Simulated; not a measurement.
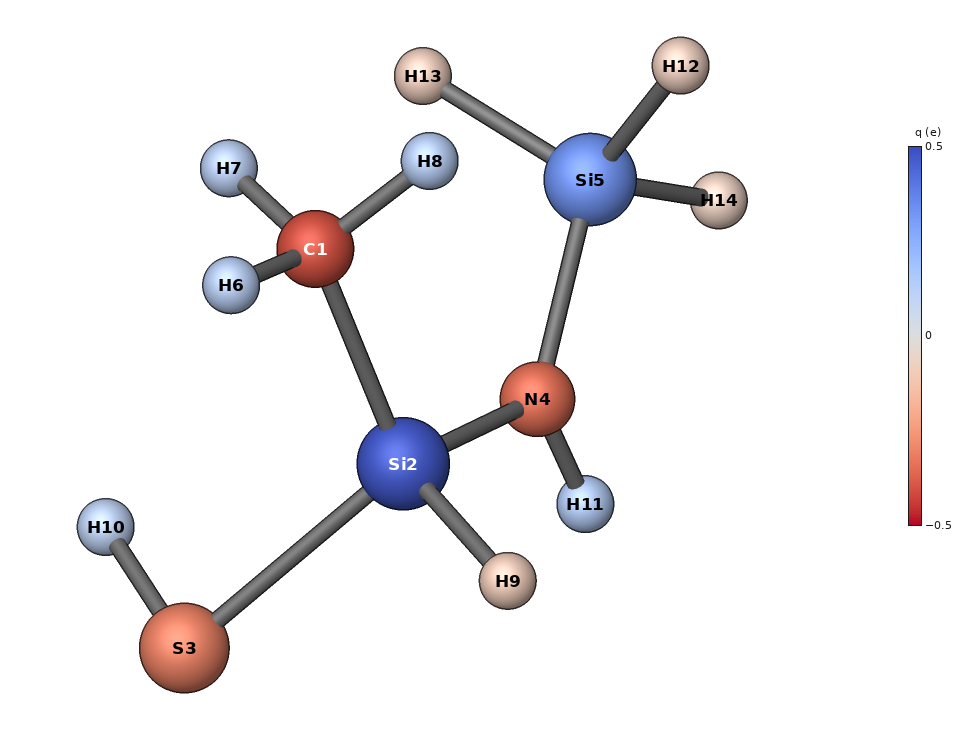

Atoms are coloured by their Mulliken charges. Computed geometry: PBE0-D4/def2-TZVP optimisation. No frequency run is at hand to confirm it as a minimum. Properties computed with RKS B3LYP-D4/def2-TZVPP.

Question: Which atom carries the highest charge (most positive or least negative)?

Answer: Si2 (0.46 e).

Question: And the lowest?

Answer: C1 (−0.40 e).

List the Mulliken charges.

```
atom  value (e)
  C1      −0.40
 Si2       0.46
  S3      −0.30
  N4      −0.34
 Si5       0.32
  H6       0.11
  H7       0.11
  H8       0.11
  H9      −0.09
 H10       0.10
 H11       0.13
 H12      −0.07
 H13      −0.08
 H14      −0.07
```

Mulliken values depend strongly on the basis set and can even reverse the polarity of a bond.

Cost: the B3LYP-D4/def2-TZVPP single point behind this (14 atoms in its input) took 4.4 s (wall time) on one NVIDIA H100 GPU, with 2 threads of AMD EPYC 7R13. The host and GPU were shared, so the time is rough. The program was a development build.
